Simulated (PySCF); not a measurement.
# Frequency calculation, with input and output: CH₅BF₂O

The run: frequency calculation of CH₅BF₂O. Method and program: RKS PBE0-D4/def2-SVP, density fitting (PySCF 2.14.0).

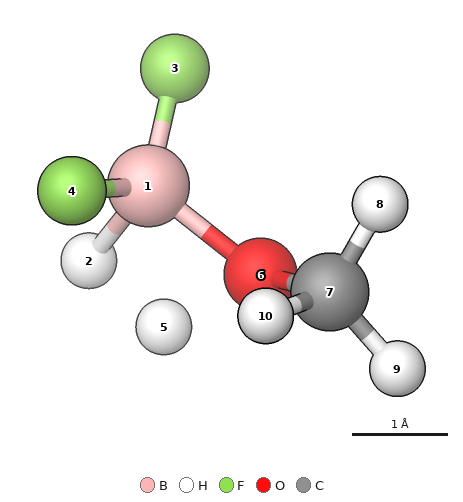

**Figure 1.** The structure as given in the input (ball-and-stick view, seen at a tilt; atoms are numbered from 1 in the order of the input). Bond lengths as drawn: B–F 1.34 Å, B–H 1.42 Å, B–O 1.51 Å, C–H 1.09 Å and C–O 1.43 Å.

Input file:
```python
import json, numpy as np
from pyscf import gto, scf, dft, mp, cc
EV, BOHR = 27.211386245988, 0.529177210903
mol = gto.M(atom="""
B -0.652600 0.013600 -0.988300
H 0.232000 0.156700 -2.088400
F -1.718400 0.814200 -1.084500
F -0.942400 -1.295600 -0.911200
H 0.939700 0.205900 -1.228100
O 0.404100 0.472000 -0.017200
C 0.428500 -0.007400 1.326400
H -0.439900 0.382200 1.859000
H 1.344900 0.357500 1.787900
H 0.404100 -1.099100 1.344500
""", basis="def2-svp", charge=0, spin=0, max_memory=8670, verbose=0)
def mean_field(mol, dm=None):
    mf = dft.RKS(mol, xc="pbe0").density_fit()
    mf.conv_tol = 1e-9; mf.grids.level = 4
    mf.kernel(dm0=dm)
    if not mf.converged: mf = mf.newton().run(mf.mo_coeff, mf.mo_occ)
    assert mf.converged
    return mf
def d4(mol):
    from pyscf.dispersion.dftd4 import DFTD4Dispersion
    real = gto.M(atom=[(mol.atom_pure_symbol(i), mol.atom_coord(i)) for i in range(10)], unit='B', charge=mol.charge, spin=None, basis='def2-svp', verbose=0)
    r = DFTD4Dispersion(real, xc="pbe0", atm=True).get_dispersion(grad=True); return r["energy"], r["gradient"]
def energy_and_gradient(mol, dm=None):
    mf = mean_field(mol, dm); e, g = d4(mol)
    return mf, (mf.e_tot + e) * EV, (mf.nuc_grad_method().kernel()[:10] + g) * EV / BOHR
out = {}
from pyscf.hessian import thermo
mf = mean_field(mol); n = mol.natm; h = mf.Hessian().kernel(); x0 = mol.atom_coords()
for i in range(n):
    for a in range(3):
        g = []
        for s in (1, -1):
            x = x0.copy(); x[i, a] += s * 0.005; g.append(d4(mol.set_geom_(x, unit='B', inplace=False))[1])
        h[i, :, a, :] += (g[0] - g[1]) / 0.01
for i in range(n): h[i, i] -= h[i].sum(0)  # translational sum rule: the analytic Hessian lacks the grid's response
w = thermo.harmonic_analysis(mol, h, imaginary_freq=False)['freq_wavenumber']; r = w[w > 0] * 1.239842e-4; T = [298.15, 498.15, 698.15, 898.15]
print("Vibrations: " + " ".join(f"{a:.2f}" for a in w) + f" cm⁻¹, zero-point energy {r.sum() / 2:.6f} eV")
A = [r.sum() / 2 + 8.617333e-5 * t * np.log(1 - np.exp(-r / 8.617333e-5 / t)).sum() for t in T]
out.update(energy=(mf.e_tot + d4(mol)[0]) * EV, converged=True, hessian=(h.transpose(0, 2, 1, 3).reshape(3 * n, -1) * EV / BOHR**2).round(5).tolist(), temperatures=T, free_energy=A)
out['s2'] = mf.spin_square()[0]; out['nelec'] = mol.nelec
print(f"Total energy {out['energy']:.6f} eV, <S^2> {out['s2']:.4f}")
json.dump(out, open("out.json", "w"), default=float)
```

Hardware: 4 threads of AMD EPYC, 180 GiB of memory available, shared host.

Launch command:
```bash
OMP_NUM_THREADS=4 python run.py
```

Output:
```
Vibrations: -1562.92 -234.28 95.80 197.68 413.82 465.61 651.23 758.07 867.76 994.42 1088.08 1145.79 1146.18 1191.58 1303.82 1390.93 1436.87 1451.80 1466.32 1732.35 1892.68 3136.42 3247.33 3272.70 cm⁻¹, zero-point energy 1.819298 eV
Total energy -9260.701988 eV, <S^2> 0.0000
```

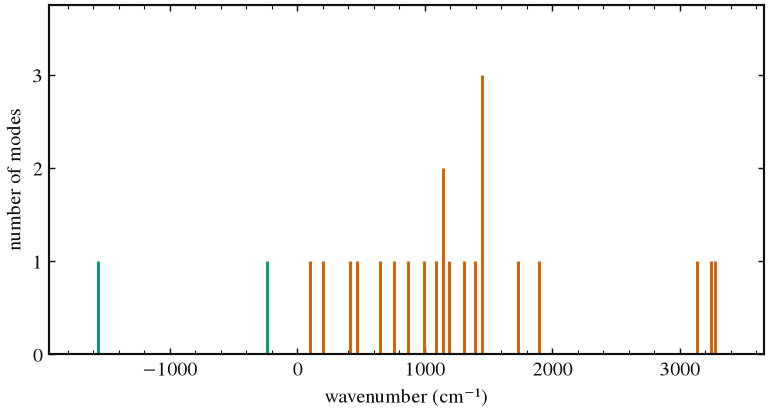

**Figure 2.** Harmonic vibrational wavenumbers from the force constants; neighbouring modes closer than 22 cm⁻¹ are counted in one stick, and imaginary ones are drawn at negative wavenumbers. 24 modes from 1563i to 3273 cm⁻¹, 2 imaginary beyond 8i (1563i, 234i cm⁻¹): not a minimum.

Results in brief:

| quantity | value |
| --- | --- |
| outcome | converged |
| total energy | −9260.7020 eV |
| wall time | 2.5 min (CPU time 9.3 min) |
| peak memory | 1.3 GiB |
